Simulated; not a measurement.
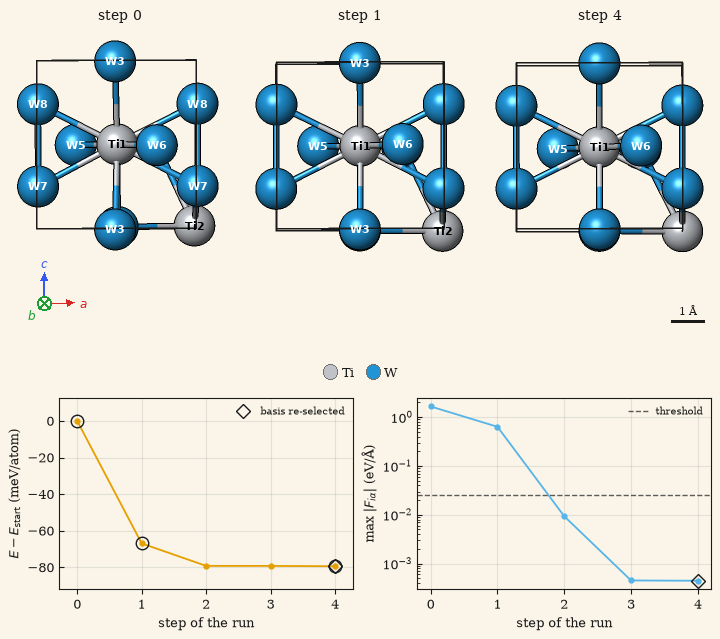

Frames of a relaxation of crystalline TiW3 (a generated structure, set up in P1) (coarse preliminary run), marked on the history of the run. The picture is a ball-and-stick view of the cell of the calculation, seen along the b axis.

Method: DFT PBE, scalar-relativistic, plane waves, PAW.

Input file:
```yaml
crystal:
  lattice:
    - [4.8756723226, 0.0136155385, 0.0096929181]
    - [0.0136155385, 5.0677417826, 0.0921445078]
    - [0.0096929181, 0.0921445078, 5.1395038188]
  atoms:
    - { symbol: Ti, position: [0.5030737499, 0.5066135921, 0.5005155595] }
    - { symbol: Ti, position: [-0.0119495863, -0.0149613762, 0.0149232589] }
    - { symbol: W, position: [0.4909294292, 0.2528301417, -0.0061319127] }
    - { symbol: W, position: [0.5070337114, 0.7665766131, 0.0079497727] }
    - { symbol: W, position: [0.2437769333, -0.0088961517, 0.4971330568] }
    - { symbol: W, position: [0.7521447329, 0.0040488903, 0.4941079939] }
    - { symbol: W, position: [0.0080216574, 0.4973784638, 0.2511483856] }
    - { symbol: W, position: [0.0069693722, 0.4964098269, 0.7403538852] }
basis:
  ecutwfc: 420
kpoints:
  mp_grid: { grid: [4, 4, 4] }
hamiltonian:
  xc: pbe
scf:
  occupations: { method: gaussian, width: 0.2 }
  lower_state_search: "off"
output:
  forces: true
  stress: true
  eigenvalues: true
relax:
  adjacent_minimum: "off"
  f_tol: 0.025
  max_steps: 60
  cell: { stress_tol: 0.25 }
```

Run as
```bash
dft run input.yaml --threads 1 --pin off --max-ram 2560MiB --backend cpu --events-out ev --progress --plain --runs-dir out
```

### Describe the path.

Ti2 moves most relative to the cell: 0.12 Å roughly along [1 1 −1]. Largest moves by element: Ti 0.12 Å, W 0.10 Å. The volume changes by +2.7 %, with a 4.876 → 5.071 Å (+4.0 %), b 5.069 → 5.071 Å (0.0 %), c 5.140 → 5.071 Å (−1.3 %), α 87.9° → 90.0°, β 89.8° → 90.0°, γ 89.7° → 90.0°. Among the contacts that change: Ti2–W4 2.600 → 2.835 Å, W3–W8 2.944 → 3.105 Å, W5–W6 2.398 → 2.536 Å, Ti1–W4 2.965 → 2.835 Å. Among the angles between lasting bonds that change: Ti2–W3–Ti2 121.8° → 126.9°, Ti2–W4–W3 111.7° → 116.6°, W3–W4–W3 175.2° → 180.0°. The space group (tolerance 0.01 Å) goes from P1 (No. 1) to Pm-3n (No. 223). After 3 accepted moves (4 points after the start) the energy has fallen by 79.4 meV per atom. The largest force component goes from 1.7 to 0.00044 eV/Å. Pressure: 8.47 GPa at the start and 0.00 GPa at the end. At 1 point the geometry stayed and the basis and grid were re-selected for the new cell (energy shift of 0.2 meV per atom at most each time). Energy changes below include the shifts from bases selected anew. From step 0 to 1: Ti2 moves most (0.12 Å), volume +4.7 %, energy −66.9 meV per atom. From step 1 to 4: W6 moves most (0.05 Å), volume −1.9 %, energy −12.5 meV per atom.

Timing: the PBE cell relaxation behind this (8 atoms in its input) took 2.8 min of wall time on one thread of Arm Neoverse V1, with a peak memory of 0.51 GiB. The host was shared with other jobs. The program was a development build.
